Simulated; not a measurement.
```sh
dft run in.yaml --threads 2 --pin off --events-out ev --progress --plain --max-ram 32768MiB --backend cpu
```

```yaml
crystal:
  periodic: [false, false, false]
  atoms:
    - {symbol: O, position_ang: [-0.323098, -0.902863, -0.857348]}
    - {symbol: N, position_ang: [-0.179378, 0.015987, -0.131439]}
    - {symbol: O, position_ang: [-0.804348, 1.003316, 0.031267]}
    - {symbol: Cl, position_ang: [1.306824, -0.116439, 0.957531]}
basis:
  gaussian: {orbitals: def2-TZVPP}
total_charge: 1
magnetization: {spin_polarized: true, initial_magnetization: 1}
hamiltonian: {xc: {name: B3LYP}, dispersion: d4}
```

Geometry: the geometry of the neutral molecule.

What structure does this define?

The species is NClO₂⁺. It is an open-shell species. All atoms lie on one plane. Coordination: 1 N trigonal planar.

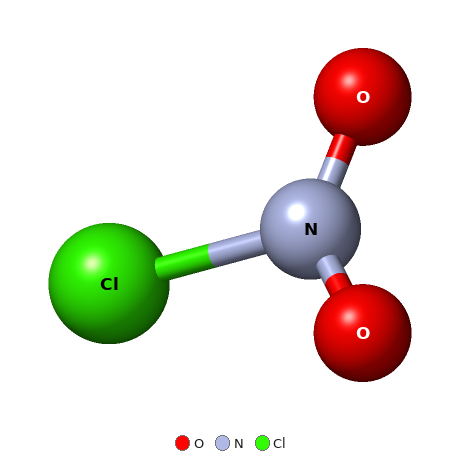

The B3LYP-D4/def2-TZVPP run behind this (4 atoms in its input) took 6 s on 2 threads of AMD EPYC 7R13. The host was shared, so the time is rough. The program was a development build.
